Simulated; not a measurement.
# Emission and its phonon sideband, S = 44.1

A model of a colour centre with displaced harmonic modes; the modes are chosen for illustration and stand for no material. The left panel shows two vibrations and how strongly an electronic transition excites each, the right one the spectrum that follows at 4 K. The transition without any vibration lies at 8.155 eV (dashed).

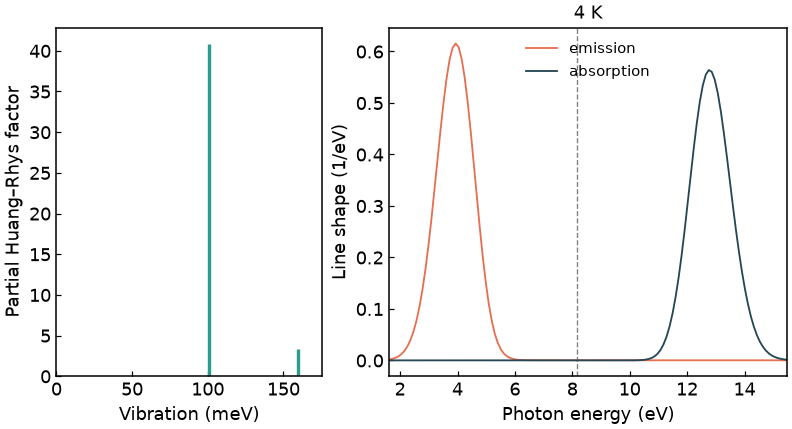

The Huang–Rhys factors add up to 44.15, the mean number of quanta that the transition leaves behind at low temperature. The mode at 100.6 meV carries the largest part of the relaxation energy, which is 4.64 eV in all. At absolute zero the zero-phonon line has a share exp(−44.15) = 6.7 × 10⁻²⁰ of the line shape, before the factor of the photon energy that emission and absorption add, so the spectrum is all sideband. Emission peaks at 3.935 eV and absorption at 12.755 eV, on either side of the zero-phonon line.

Values given without a source come from calculations.

Measured cost: 4.5 s on 1 thread of Arm Neoverse N1, shared host (sum-sidebands (post-processing)).
